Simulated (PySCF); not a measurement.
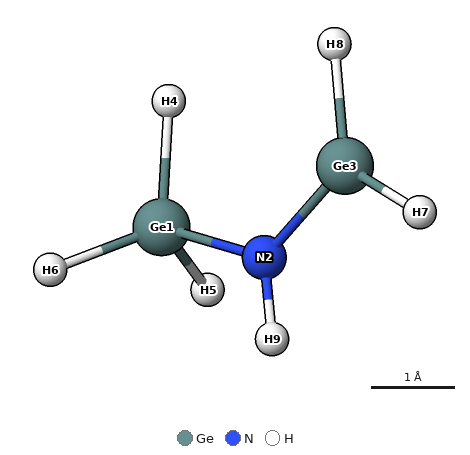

Fig. 1: The structure (ball-and-stick view, seen at a tilt; atoms are numbered from 1 in the order of the input). Sticks mark near contacts.

## NMR shielding calculation of Ge2NH6 (charge +1)

System: Ge2NH6, charge +1.
Method: GIAO PBE0/pcSseg-2 NMR shielding, non-relativistic, gas phase (PySCF 2.14.0).

The geometry comes from this level: PBE0-D3(BJ)/def2-SVP. Figures and captions count atoms from 1; the log counts them from 0 in places.

Input:
```
{"job": {"kind": "nmr", "xc": "PBE0", "basis": "pcSseg-2"}, "charge": 1, "multiplicity": 1}
Ge    -1.520982    -0.099009    -0.101673
N      0.328918    -0.552155     0.191354
Ge     1.740006     0.440405     0.012628
H     -1.428235     1.367691    -0.526995
H     -1.983914    -1.045263    -1.207176
H     -2.194581    -0.319663     1.250874
H      3.098297    -0.173539     0.315996
H      1.506161     1.872035    -0.439508
H      0.498641    -1.513623     0.496085
```

The first line tells a small driver script what to run in PySCF; the rest is the geometry in Å.

Machine: 1 CPU thread, shared host.

Launched with:
```bash
OMP_NUM_THREADS=1 python <driver script> task.json out
```

The program's output:
```
coarse grid: 34784 points
cycle   1  E = -4211.4718871938  dE = -1.072e+00  |g| = 1.498e+00  |ddm| = 2.102e+00
cycle   2  E = -4211.2508141708  dE =  2.211e-01  |g| = 1.922e+00  |ddm| = 1.015e+00
cycle   3  E = -4211.5613526586  dE = -3.105e-01  |g| = 4.265e-01  |ddm| = 7.858e-01
cycle   4  E = -4211.5988803326  dE = -3.753e-02  |g| = 1.455e-01  |ddm| = 2.631e-01
cycle   5  E = -4211.6023162665  dE = -3.436e-03  |g| = 7.969e-03  |ddm| = 5.773e-02
cycle   6  E = -4211.6023287925  dE = -1.253e-05  |g| = 3.318e-03  |ddm| = 6.648e-03
cycle   7  E = -4211.6023302487  dE = -1.456e-06  |g| = 1.190e-03  |ddm| = 1.913e-03
final grid: 69304 points
cycle   8  E = -4211.6023118761  dE =  2.259e-08  |g| = 1.628e-03  |ddm| = 1.426e-03
cycle   9  E = -4211.6023117551  dE =  1.210e-07  |g| = 2.219e-03  |ddm| = 1.024e-03
cycle  10  E = -4211.6023120395  dE = -2.844e-07  |g| = 8.015e-05  |ddm| = 5.542e-04
cycle  11  E = -4211.6023120409  dE = -1.340e-09  |g| = 2.689e-05  |ddm| = 4.944e-05
cycle  12  E = -4211.6023120410  dE = -1.564e-10  |g| = 3.966e-06  |ddm| = 1.881e-05
```

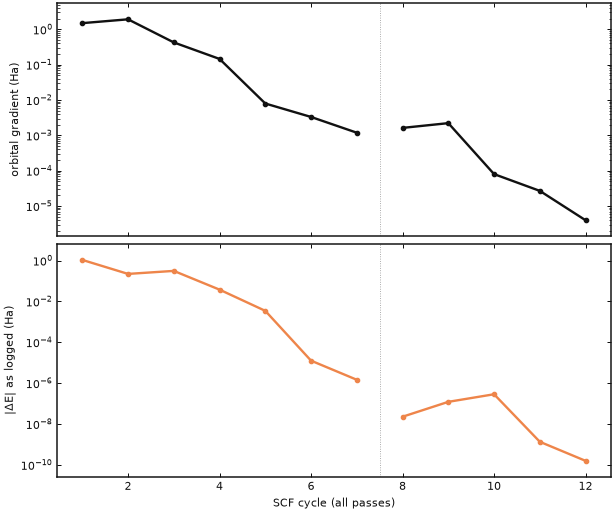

Fig. 2: Convergence of the self-consistent field: orbital gradient and size of the energy change against the SCF cycle. The dotted line marks the change from a coarse to the final integration grid. The first 7 cycles use a coarse grid, the final grid takes over at cycle 8, and the field converges after 12 cycles in all.

```
converged SCF energy = -4211.6023120410

GIAO shielding tensors (ppm)
atom      isotropic    diamagn.    paramagn.     s11        s22        s33       span
  0 Ge    1425.142    2755.211   -1330.069   1319.481   1382.358   1573.588    254.107
  1 N       81.239     313.595    -232.356   -131.244    122.080    252.882    384.126
  2 Ge     979.973    2757.190   -1777.217    673.934   1003.273   1262.711    588.776
  3 H       25.848      28.592      -2.744     19.328     23.022     35.195     15.867
  4 H       25.637      27.173      -1.536     19.194     21.230     36.487     17.293
  5 H       25.636      27.172      -1.535     19.191     21.233     36.485     17.294
  6 H       23.482      25.881      -2.399     17.959     18.096     34.391     16.432
  7 H       23.752      26.981      -3.229     18.304     19.872     33.081     14.777
  8 H       24.034      29.253      -5.219     19.160     23.830     29.110      9.950
```

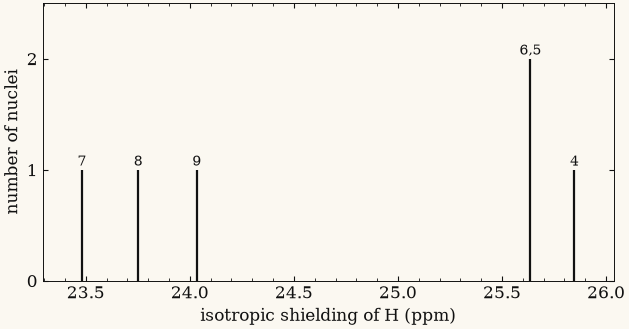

Fig. 3: Isotropic shieldings of the hydrogen nuclei in this fixed geometry, labelled by atom number; shielding grows to the right, so chemical shift grows to the left. The least shielded is H7 (23.5 ppm), the most shielded H4 (25.8 ppm).

Summary:

- outcome: converged
- total energy: −4211.602312 hartree
- HOMO: −13.43 eV
- LUMO: −7.66 eV
- isotropic shielding, Ge: 980.0 to 1425.1 ppm
- isotropic shielding, N: 81.2 ppm
- isotropic shielding, H: 23.5 to 25.8 ppm
- wall time: 20 s
- peak memory: 1 GiB

Notes:

Spin–orbit coupling is left out, which matters for the heavy atoms.

Hardware: one thread of Intel Xeon 6975P-C. The machine was shared with other jobs.
